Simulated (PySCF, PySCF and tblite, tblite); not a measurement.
# C6H13N: a path driven as pyramidal inversion, and NMR exchange

How fast is pyramidal inversion in C6H13N (`CC[C@@]1(C)CN1C`), and when do the exchanging lines merge?

Computed with tblite 0.8.0 (tight binding) and PySCF 2.14.0 (DFT, with response routines of our own); each step states its level. Atoms count from 0 throughout.

### 1 The molecule as given

20 atoms, charge 0, multiplicity 1; geometry from: force field or distance geometry start.

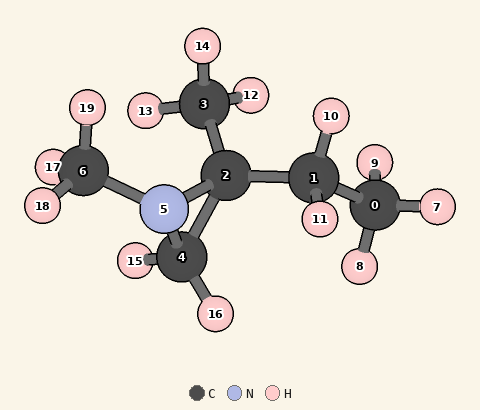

The starting geometry (carbon dark grey, nitrogen light blue, hydrogen pink), atoms numbered.

### 2 GFN2-xTB relaxation, start minimum

What the job is given:

```
{"job": {"xc": "GFN2-xTB", "basis": "xTB", "kind": "relax"}, "charge": 0, "multiplicity": 1}
C      2.406200    -0.643200    -0.592600
C      1.098300    -1.038000     0.090500
C     -0.006100    -0.038100    -0.111900
C      0.106000     1.235500     0.694400
C     -0.661100     0.045100    -1.484300
N     -1.341000    -0.633000    -0.399900
C     -2.501300     0.078800     0.110500
H      3.169100    -1.402500    -0.430900
H      2.254900    -0.526000    -1.668800
H      2.781400     0.303900    -0.196900
H      1.281200    -1.160000     1.174000
H      0.802200    -2.034800    -0.269900
H      1.110000     1.647400     0.636000
H     -0.576300     2.014400     0.374700
H     -0.092100     1.024200     1.761300
H     -1.046800     0.999700    -1.826900
H     -0.285200    -0.592900    -2.277000
H     -2.561900     1.128000    -0.164600
H     -3.406300    -0.401700    -0.269300
H     -2.536200     0.004000     1.212300
```

The run is started by

```sh
$ OMP_NUM_THREADS=1 python ens_run.py task.json out
```

This one command runs the whole study; its stages follow in the order run.

The log of the run:

```text
step      E/eV     max force
  0    -608.86500    1.990
  1    -608.93201    0.541
  2    -608.94152    0.269
  3    -608.94965    0.204
  4    -608.95457    0.191
  5    -608.95868    0.176
  6    -608.96258    0.131
  7    -608.96566    0.134
  8    -608.96762    0.116
  9    -608.96882    0.082
 10    -608.96978    0.074
 11    -608.97080    0.100
 12    -608.97196    0.099
 13    -608.97310    0.090
 14    -608.97401    0.096
 15    -608.97466    0.068
 16    -608.97515    0.062
 17    -608.97553    0.043
 18    -608.97586    0.051
 19    -608.97618    0.052
 20    -608.97651    0.052
 21    -608.97689    0.051
 22    -608.97729    0.058
 23    -608.97771    0.057
 24    -608.97811    0.057
 25    -608.97849    0.059
 26    -608.97883    0.042
 27    -608.97913    0.046
 28    -608.97941    0.039
 29    -608.97968    0.041
 30    -608.97993    0.036
 31    -608.98014    0.034
 32    -608.98030    0.029
 33    -608.98045    0.032
 34    -608.98060    0.030
 35    -608.98073    0.025
 36    -608.98084    0.026
 37    -608.98092    0.031
 38    -608.98101    0.030
 39    -608.98108    0.023
 40    -608.98114    0.014
 41    -608.98118    0.019
 42    -608.98123    0.018
 43    -608.98129    0.018
 44    -608.98134    0.018
 45    -608.98139    0.019
 46    -608.98144    0.023
 47    -608.98150    0.021
 48    -608.98155    0.014
 49    -608.98160    0.015
 50    -608.98164    0.017
 51    -608.98169    0.016
 52    -608.98174    0.013
 53    -608.98177    0.011
 54    -608.98179    0.011
 55    -608.98182    0.012
 56    -608.98185    0.013
 57    -608.98189    0.014
 58    -608.98192    0.014
 59    -608.98196    0.015
 60    -608.98199    0.014
 61    -608.98202    0.012
 62    -608.98204    0.010
 63    -608.98206    0.009
 64    -608.98209    0.010
 65    -608.98211    0.011
 66    -608.98214    0.010
 67    -608.98216    0.010
 68    -608.98217    0.009
 69    -608.98219    0.008
 70    -608.98220    0.009
 71    -608.98222    0.008
 72    -608.98223    0.007
 73    -608.98224    0.007
 74    -608.98225    0.005
 75    -608.98225    0.005
 76    -608.98226    0.004
 77    -608.98226    0.003
```

Hardware: 1 thread of AMD EPYC 7B13, shared host.

Gain 0.117 eV; displacement 0.09 Å root mean square.

### 3 Relaxed scan, inversion

What the job is given:

```
{"job": {"xc": "GFN2-xTB", "basis": "xTB", "coordinate": [["t", [2, 4, 6, 5], 0.3333333333333333], ["t", [4, 6, 2, 5], 0.3333333333333333], ["t", [6, 2, 4, 5], 0.3333333333333333]], "kind": "drive"}, "charge": 0, "multiplicity": 1}
C      2.396748    -0.665682    -0.567934
C      1.075187    -1.021374     0.106730
C     -0.010051     0.014391    -0.142329
C      0.140603     1.285740     0.665153
C     -0.631544     0.073542    -1.489306
N     -1.314199    -0.564102    -0.389822
C     -2.517864     0.020001     0.139839
H      3.121912    -1.461323    -0.415213
H      2.253096    -0.530026    -1.637310
H      2.810941     0.252905    -0.159310
H      1.228565    -1.125100     1.183275
H      0.716267    -1.978340    -0.274204
H      1.137921     1.695988     0.524853
H     -0.579888     2.041451     0.362835
H     -0.000082     1.075410     1.724813
H     -0.999104     1.033095    -1.842289
H     -0.296350    -0.591322    -2.274086
H     -2.593958     1.106682    -0.000248
H     -3.366560    -0.448948    -0.360119
H     -2.576787    -0.202311     1.205420
```

The log of the run:

```text
point  coordinate     E/eV
  0    -38.500     -608.84773
  1    -26.000     -608.59423
  2    -13.000     -608.43462
  3     -0.200     -608.37625
  4     12.700     -608.41289
  5     26.000     -608.59844
  6     38.500     -608.84981
  7     47.500     -608.97345
```

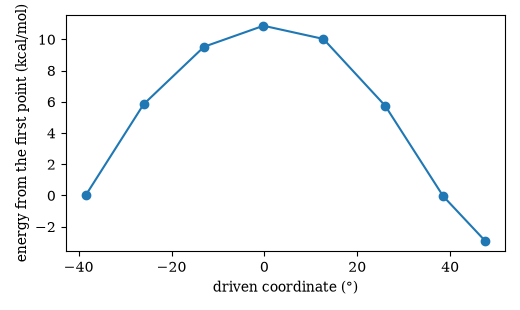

Energy along the scan.

### 4 Nudged elastic band, leg 1

Changed since step 3:

```diff
@@ -1,2 +1,2 @@
-{"job": {"xc": "GFN2-xTB", "basis": "xTB", "coordinate": [["t", [2, 4, 6, 5], 0.3333333333333333], ["t", [4, 6, 2, 5], 0.3333333333333333], ["t", [6, 2, 4, 5], 0.3333333333333333]], "kind": "drive"}, "charge": 0, "multiplicity": 1}
+{"job": {"xc": "GFN2-xTB", "basis": "xTB", "kind": "neb"}, "charge": 0, "multiplicity": 1}
 C      2.396748    -0.665682    -0.567934
```

The log of the run:

```text
image   E - E0 / eV
  0       0.0000
  1       0.1579
  2       0.6046
  3       0.3251
  4       0.1143
  5       0.0286
  6       0.0059
```

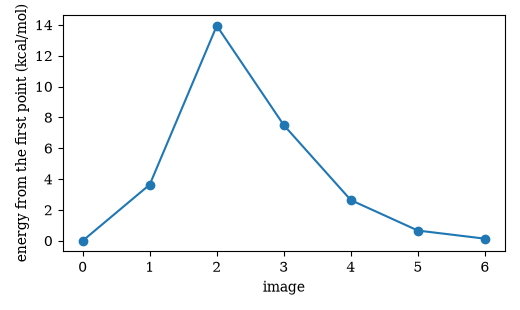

Energy along the band.

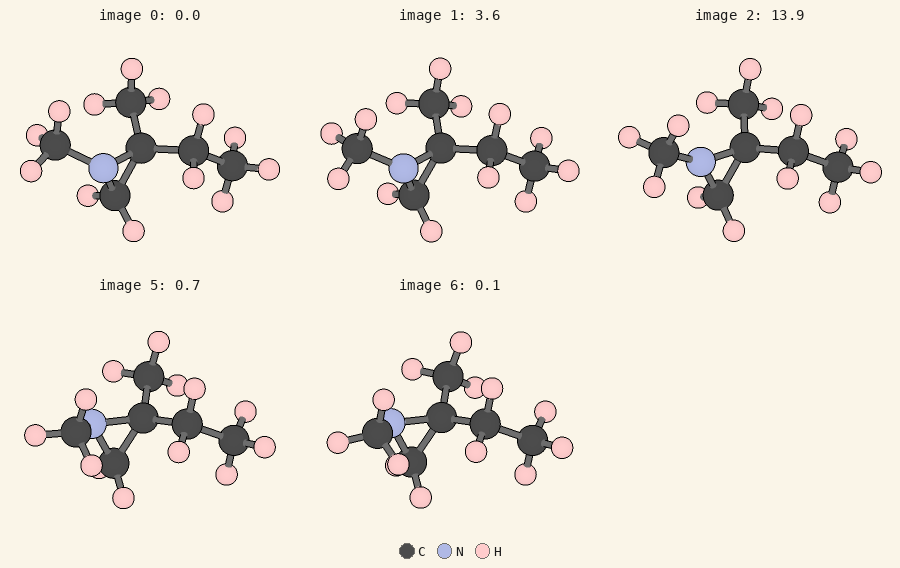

Images along the band, with energies in kcal/mol.

### 5 Saddle search, leg 1

What the job is given:

```
{"job": {"xc": "GFN2-xTB", "basis": "xTB", "kind": "saddle"}, "charge": 0, "multiplicity": 1}
C      2.295284    -0.818829    -0.287575
C      0.906937    -0.941174     0.331534
C      0.020104     0.262803     0.032200
C      0.431627     1.544236     0.739376
C     -0.612228     0.360194    -1.333501
N     -1.344650     0.028912    -0.181909
C     -2.605897    -0.338958     0.334196
H      2.866374    -1.728680    -0.116699
H      2.215943    -0.656062    -1.359939
H      2.843071     0.013111     0.147220
H      0.995451    -1.059445     1.414457
H      0.411735    -1.831455    -0.061628
H      1.411971     1.870560     0.400209
H     -0.286858     2.333487     0.533825
H      0.471699     1.384125     1.815290
H     -0.758975     1.343793    -1.780662
H     -0.414148    -0.419852    -2.069785
H     -3.271328     0.527714     0.487719
H     -3.110854    -1.039652    -0.340702
H     -2.465258    -0.834831     1.296373
```

The log of the run:

```text
step      E/eV     max force
  0    -608.37768   0.0421
  1    -608.37876   0.1103
  2    -608.37851   0.0345
  3    -608.37908   0.0583
  4    -608.37952   0.0759
  5    -608.37968   0.0335
  6    -608.38015   0.0825
  7    -608.38004   0.0283
  8    -608.38034   0.0432
  9    -608.38055   0.0323
 10    -608.38062   0.0079
 11    -608.38068   0.0558
 12    -608.38074   0.0185
 13    -608.38078   0.0281
 14    -608.38081   0.0014
lowest wavenumbers (cm-1): -336.5 63.5 64.3 149.0 173.8 216.7
```

Point group C1; 1 imaginary mode, 336i cm⁻¹, carried by N5, C6. Steps downhill from it reached both ends.

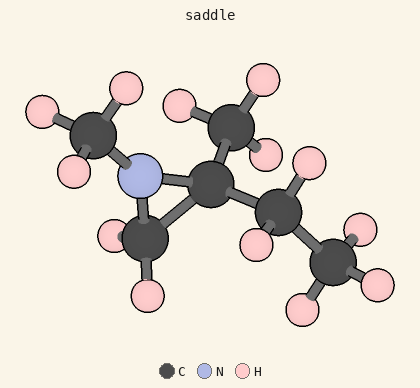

The saddle point.

### 6 Shieldings, start: PBE0/pcSseg-1 in dichloromethane

What the job is given:

```
{"job": {"kind": "nmr", "xc": "PBE0", "basis": "pcSseg-1", "solvent": "dichloromethane", "pop": false}, "charge": 0, "multiplicity": 1}
C      2.396748    -0.665682    -0.567934
C      1.075187    -1.021374     0.106730
C     -0.010051     0.014391    -0.142329
C      0.140603     1.285740     0.665153
C     -0.631544     0.073542    -1.489306
N     -1.314199    -0.564102    -0.389822
C     -2.517864     0.020001     0.139839
H      3.121912    -1.461323    -0.415213
H      2.253096    -0.530026    -1.637310
H      2.810941     0.252905    -0.159310
H      1.228565    -1.125100     1.183275
H      0.716267    -1.978340    -0.274204
H      1.137921     1.695988     0.524853
H     -0.579888     2.041451     0.362835
H     -0.000082     1.075410     1.724813
H     -0.999104     1.033095    -1.842289
H     -0.296350    -0.591322    -2.274086
H     -2.593958     1.106682    -0.000248
H     -3.366560    -0.448948    -0.360119
H     -2.576787    -0.202311     1.205420
```

The log of the run:

```text
coarse grid: 15640 points
cycle   1  E = -290.7010519404  dE =  7.750e-01  |g| = 4.092e-01  |ddm| = 3.789e+00
cycle   2  E = -290.7035585853  dE = -2.507e-03  |g| = 4.109e-01  |ddm| = 7.648e-01
cycle   3  E = -290.7466543910  dE = -4.310e-02  |g| = 3.727e-02  |ddm| = 3.738e-01
cycle   4  E = -290.7468632669  dE = -2.089e-04  |g| = 1.907e-02  |ddm| = 4.043e-02
cycle   5  E = -290.7469320283  dE = -6.876e-05  |g| = 5.944e-03  |ddm| = 1.815e-02
cycle   6  E = -290.7469390092  dE = -6.981e-06  |g| = 1.205e-03  |ddm| = 5.845e-03
final grid: 148080 points
cycle   7  E = -290.7890716992  dE = -6.235e-05  |g| = 9.545e-03  |ddm| = 4.317e-02
cycle   8  E = -290.7890668053  dE =  4.894e-06  |g| = 1.055e-02  |ddm| = 1.915e-02
cycle   9  E = -290.7890956004  dE = -2.880e-05  |g| = 7.066e-04  |ddm| = 1.013e-02
cycle  10  E = -290.7890957014  dE = -1.010e-07  |g| = 2.470e-04  |ddm| = 8.120e-04
cycle  11  E = -290.7890957153  dE = -1.392e-08  |g| = 4.007e-05  |ddm| = 2.204e-04
cycle  12  E = -290.7890957156  dE = -2.743e-10  |g| = 1.809e-05  |ddm| = 4.806e-05
converged SCF energy = -290.7890957156

GIAO shielding tensors (ppm)
atom      isotropic    diamagn.    paramagn.     s11        s22        s33       span
  0 C      174.637     247.426     -72.789    162.655    172.886    188.369     25.714
  1 C      147.988     245.447     -97.458    121.423    146.218    176.325     54.902
  2 C      146.009     252.552    -106.543    101.703    144.485    191.839     90.136
  3 C      173.767     247.524     -73.757    154.533    175.518    191.249     36.716
  4 C      148.932     255.046    -106.114    112.170    146.393    188.233     76.062
  5 N      220.172     326.471    -106.299    125.934    253.435    281.148    155.214
  6 C      146.784     245.906     -99.122    116.481    136.493    187.377     70.897
  7 H       30.674      28.101       2.573     25.816     27.425     38.780     12.964
  8 H       30.851      30.483       0.368     25.798     30.413     36.342     10.544
  9 H       30.556      30.317       0.238     25.624     29.777     36.266     10.642
 10 H       29.886      31.920      -2.034     25.661     29.292     34.704      9.043
 11 H       30.891      32.459      -1.568     25.276     30.895     36.501     11.225
 12 H       30.083      31.079      -0.995     25.094     29.206     35.950     10.855
 13 H       30.863      31.860      -0.997     25.116     29.585     37.888     12.772
 14 H       30.567      31.376      -0.809     26.620     27.475     37.604     10.984
 15 H       30.865      33.434      -2.570     25.781     29.185     37.628     11.847
 16 H       30.243      33.161      -2.919     25.180     27.245     38.303     13.122
 17 H       29.938      30.452      -0.514     24.897     28.066     36.852     11.955
 18 H       28.673      28.456       0.217     23.928     25.895     36.196     12.268
 19 H       28.869      30.515      -1.646     24.259     26.191     36.155     11.895
```

Wall time 22 s (1 thread of AMD EPYC 7B13, shared host); peak memory 0.97 GiB.

Key values: HOMO -6.40 eV, LUMO 1.59 eV; dipole 1.71 D.

### 7 Shieldings, saddle of leg 1: PBE0/pcSseg-1 in dichloromethane

What the job is given:

```
{"job": {"kind": "nmr", "xc": "PBE0", "basis": "pcSseg-1", "solvent": "dichloromethane", "pop": false}, "charge": 0, "multiplicity": 1}
C      2.309373    -0.807704    -0.287863
C      0.909057    -0.964503     0.296781
C      0.019610     0.245031     0.027330
C      0.435063     1.512723     0.756333
C     -0.621728     0.372037    -1.331651
N     -1.347861     0.021672    -0.181172
C     -2.615845    -0.316495     0.337796
H      2.879735    -1.723986    -0.151994
H      2.252592    -0.590765    -1.352083
H      2.846125     0.001373     0.200510
H      0.978233    -1.123888     1.375862
H      0.430380    -1.843730    -0.139186
H      1.393074     1.872111     0.388363
H     -0.309730     2.289365     0.602937
H      0.521762     1.321536     1.824354
H     -0.765066     1.364869    -1.759118
H     -0.433043    -0.395353    -2.083188
H     -3.345764     0.497275     0.208194
H     -3.026688    -1.220156    -0.137131
H     -2.509280    -0.511413     1.404926
```

The log of the run:

```text
coarse grid: 15640 points
cycle   1  E = -290.6719683895  dE =  8.499e-01  |g| = 4.174e-01  |ddm| = 3.812e+00
cycle   2  E = -290.6685030425  dE =  3.465e-03  |g| = 4.526e-01  |ddm| = 8.362e-01
cycle   3  E = -290.7195862523  dE = -5.108e-02  |g| = 3.972e-02  |ddm| = 4.440e-01
cycle   4  E = -290.7197486707  dE = -1.624e-04  |g| = 2.763e-02  |ddm| = 4.842e-02
cycle   5  E = -290.7199017115  dE = -1.530e-04  |g| = 3.490e-03  |ddm| = 2.429e-02
cycle   6  E = -290.7199040003  dE = -2.289e-06  |g| = 1.311e-03  |ddm| = 4.022e-03
final grid: 148080 points
cycle   7  E = -290.7624912133  dE = -4.987e-05  |g| = 9.417e-03  |ddm| = 3.573e-02
cycle   8  E = -290.7624862353  dE =  4.978e-06  |g| = 1.047e-02  |ddm| = 1.982e-02
cycle   9  E = -290.7625146519  dE = -2.842e-05  |g| = 6.979e-04  |ddm| = 1.041e-02
cycle  10  E = -290.7625147525  dE = -1.006e-07  |g| = 2.007e-04  |ddm| = 7.245e-04
cycle  11  E = -290.7625147612  dE = -8.625e-09  |g| = 3.885e-05  |ddm| = 1.683e-04
cycle  12  E = -290.7625147615  dE = -2.868e-10  |g| = 1.717e-05  |ddm| = 5.537e-05
converged SCF energy = -290.7625147615

GIAO shielding tensors (ppm)
atom      isotropic    diamagn.    paramagn.     s11        s22        s33       span
  0 C      172.977     247.511     -74.533    160.590    170.944    187.398     26.807
  1 C      150.676     246.433     -95.757    127.902    148.009    176.117     48.215
  2 C      146.122     250.673    -104.551    101.771    140.271    196.324     94.553
  3 C      165.224     247.006     -81.781    140.214    164.302    191.157     50.943
  4 C      155.414     253.795     -98.381    123.531    141.483    201.229     77.698
  5 N      227.911     335.321    -107.410    104.678    219.420    359.636    254.958
  6 C      155.540     243.467     -87.927    129.058    148.876    188.686     59.627
  7 H       30.558      28.317       2.240     25.856     27.373     38.445     12.589
  8 H       30.833      30.630       0.204     26.018     30.177     36.305     10.287
  9 H       30.545      30.259       0.287     25.926     29.706     36.004     10.078
 10 H       29.918      32.059      -2.141     25.839     29.545     34.369      8.530
 11 H       30.902      32.816      -1.914     25.729     30.735     36.241     10.513
 12 H       29.890      30.819      -0.928     25.263     28.508     35.900     10.637
 13 H       31.289      31.294      -0.005     26.669     29.152     38.045     11.376
 14 H       30.446      30.942      -0.496     27.005     27.943     36.390      9.386
 15 H       30.137      32.768      -2.631     24.525     27.688     38.198     13.672
 16 H       30.109      33.093      -2.984     24.938     27.640     37.748     12.810
 17 H       28.275      28.102       0.172     22.386     26.057     36.381     13.995
 18 H       28.258      28.590      -0.333     22.421     26.152     36.200     13.778
 19 H       28.109      30.182      -2.073     23.378     26.300     34.649     11.271
```

Wall time 29 s (1 thread of AMD EPYC 7B13, shared host); peak memory 1 GiB.

Key values: HOMO -5.40 eV, LUMO 1.46 eV; dipole 0.40 D.

The fields below are evaluated on a grid from the run's orbitals.

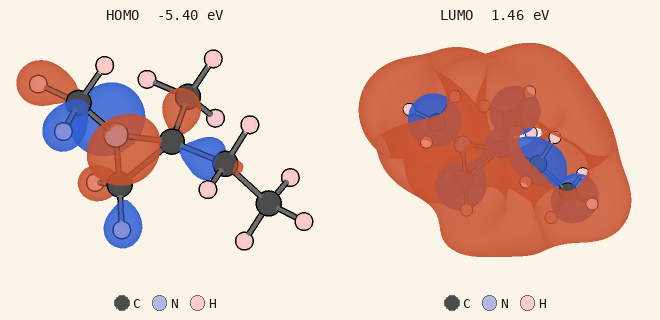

Frontier orbitals at PBE0/pcSseg-1; each surface holds 70 % of the orbital's density, blue and red mark the sign.

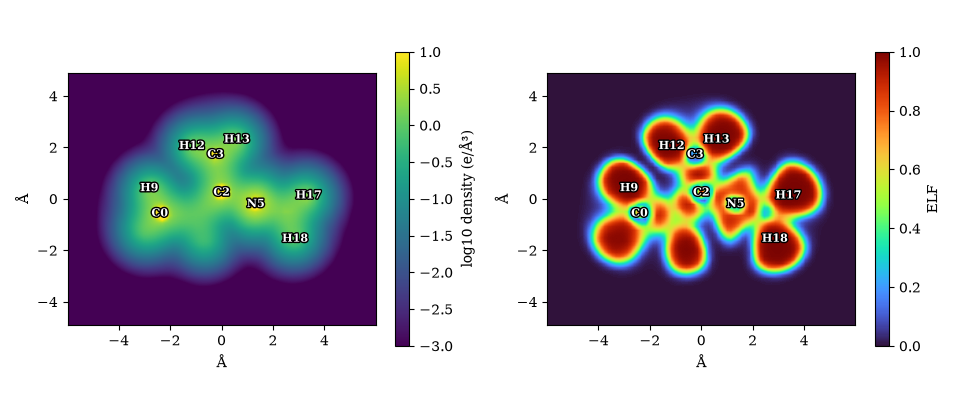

Density (left) and ELF (right) in a plane through or near 9 of the atoms.

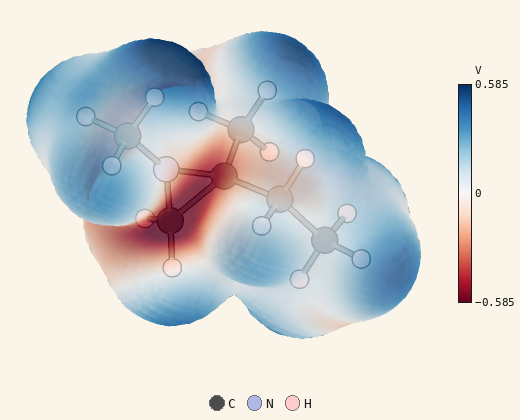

Electrostatic potential on the surface of density 0.002 e/bohr³; red is low, blue high. It runs from -0.58 to 0.57 V.

### 8 Shieldings, end: PBE0/pcSseg-1 in dichloromethane

What the job is given:

```
{"job": {"kind": "nmr", "xc": "PBE0", "basis": "pcSseg-1", "solvent": "dichloromethane", "pop": false}, "charge": 0, "multiplicity": 1}
C      2.068412    -0.934122    -0.403718
C      0.660568    -0.874304     0.183574
C     -0.026478     0.445311    -0.117673
C      0.631035     1.658502     0.509168
C     -0.716964     0.615875    -1.421283
N     -1.468530     0.551565    -0.191774
C     -2.343582    -0.563131     0.055268
H      2.498085    -1.921146    -0.246890
H      2.041043    -0.734588    -1.472921
H      2.718136    -0.201743     0.067468
H      0.709195    -1.012152     1.267354
H      0.075719    -1.698159    -0.229155
H      1.564193     1.897182     0.003589
H     -0.038546     2.510097     0.431277
H      0.838686     1.475052     1.561371
H     -0.713064     1.577083    -1.917447
H     -0.756804    -0.236104    -2.094691
H     -3.350742    -0.269014    -0.244225
H     -2.078150    -1.478461    -0.491698
H     -2.348367    -0.780299     1.123583
```

The log of the run:

```text
coarse grid: 15640 points
cycle   1  E = -290.7002341811  dE =  7.766e-01  |g| = 4.106e-01  |ddm| = 3.784e+00
cycle   2  E = -290.7025126911  dE = -2.279e-03  |g| = 4.133e-01  |ddm| = 7.659e-01
cycle   3  E = -290.7460874139  dE = -4.357e-02  |g| = 3.534e-02  |ddm| = 3.730e-01
cycle   4  E = -290.7462672624  dE = -1.798e-04  |g| = 1.918e-02  |ddm| = 3.912e-02
cycle   5  E = -290.7463383274  dE = -7.107e-05  |g| = 5.392e-03  |ddm| = 1.754e-02
cycle   6  E = -290.7463439740  dE = -5.647e-06  |g| = 1.289e-03  |ddm| = 5.286e-03
final grid: 148080 points
cycle   7  E = -290.7882808047  dE = -6.453e-05  |g| = 9.678e-03  |ddm| = 4.181e-02
cycle   8  E = -290.7882759260  dE =  4.879e-06  |g| = 1.065e-02  |ddm| = 1.893e-02
cycle   9  E = -290.7883052585  dE = -2.933e-05  |g| = 7.184e-04  |ddm| = 1.005e-02
cycle  10  E = -290.7883053652  dE = -1.067e-07  |g| = 2.417e-04  |ddm| = 8.170e-04
cycle  11  E = -290.7883053785  dE = -1.328e-08  |g| = 4.651e-05  |ddm| = 2.102e-04
cycle  12  E = -290.7883053789  dE = -3.562e-10  |g| = 2.126e-05  |ddm| = 4.860e-05
converged SCF energy = -290.7883053789

GIAO shielding tensors (ppm)
atom      isotropic    diamagn.    paramagn.     s11        s22        s33       span
  0 C      173.032     247.221     -74.189    161.037    170.748    187.312     26.276
  1 C      160.903     246.589     -85.687    149.205    158.472    175.031     25.826
  2 C      146.352     252.268    -105.916    103.334    147.169    188.552     85.218
  3 C      159.915     246.143     -86.227    133.200    156.430    190.116     56.917
  4 C      148.746     255.223    -106.477    111.532    147.134    187.573     76.041
  5 N      218.866     326.612    -107.745    127.183    256.666    272.749    145.566
  6 C      146.912     246.427     -99.515    117.069    136.980    186.688     69.620
  7 H       30.445      28.567       1.878     25.668     27.269     38.397     12.728
  8 H       30.868      30.531       0.337     26.068     29.878     36.659     10.591
  9 H       30.444      30.328       0.116     25.509     29.705     36.118     10.609
 10 H       30.162      32.330      -2.167     25.495     29.141     35.851     10.356
 11 H       30.451      33.150      -2.699     23.951     31.552     35.850     11.900
 12 H       29.978      30.546      -0.568     25.177     28.368     36.388     11.210
 13 H       31.191      31.058       0.133     26.364     29.115     38.094     11.730
 14 H       30.378      30.855      -0.477     26.624     27.738     36.771     10.147
 15 H       30.309      32.785      -2.476     24.720     27.388     38.818     14.098
 16 H       30.831      33.422      -2.592     26.169     29.202     37.121     10.952
 17 H       28.650      28.481       0.169     23.883     25.914     36.153     12.270
 18 H       29.918      30.867      -0.949     24.861     28.238     36.655     11.794
 19 H       28.924      30.793      -1.869     24.319     26.256     36.198     11.879
```

Wall time 21 s (1 thread of AMD EPYC 7B13, shared host); peak memory 0.98 GiB.

In short: HOMO -6.38 eV, LUMO 1.63 eV; dipole 1.75 D.

[end of part 1 of 2]
